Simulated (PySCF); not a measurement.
```tsv
atom	x (Å)	y (Å)	z (Å)
C	2.4996	0.9424	-0.3567
O	2.3495	-0.2517	0.3840
C	1.2162	-0.9635	0.1042
S	-0.2870	-0.1724	0.8762
C	-1.6549	-1.0997	0.0763
C	-2.5104	-0.0874	-0.7044
Al	-1.0023	1.2115	-1.0863
H	3.3789	1.4403	0.0449
H	1.6210	1.5974	-0.2454
H	2.6455	0.7250	-1.4199
H	1.0111	-1.0463	-0.9725
H	1.3171	-1.9474	0.5644
H	-2.1873	-1.6229	0.8721
H	-1.1932	-1.8363	-0.5813
H	-3.1186	-0.6296	-1.4384
H	-3.2328	0.3582	0.0016
H	0.0033	0.7619	-2.1927
H	-0.8644	2.6268	-0.4677
```

Geometry: GFN2-xTB.

These are results of PBE0/def2-SVPD, SCF density, gas phase in PySCF 2.14.0, not measurements.

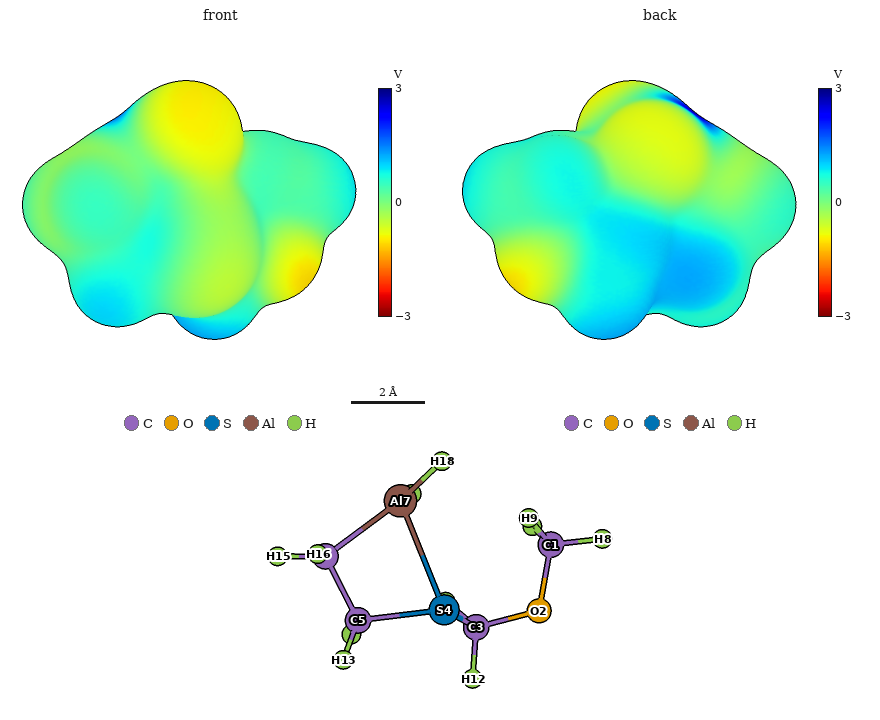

C4H11AlOS. The molecular electrostatic potential painted on the density surface at 0.002 e/bohr³, seen from the front and from behind; red is negative and blue positive. The bare structure is drawn below in the same view.

Question: Where is the surface potential most negative and most positive?

Answer: The most negative region (about −1.0 V) lies over O2, the most positive (about +2.2 V) over Al7. O2 is a likely acceptor of a hydrogen bond.

Question: How polar is the molecule by this calculation?

Answer: Its dipole moment is 2.04 D.

Time and hardware: the TDDFT PBE0/def2-SVPD run behind this (18 atoms in its input) needed 1.8 min of wall time on one thread of Arm Neoverse N1, with a peak memory of 1.1 GiB. The host was shared with other jobs, which can slow a run.
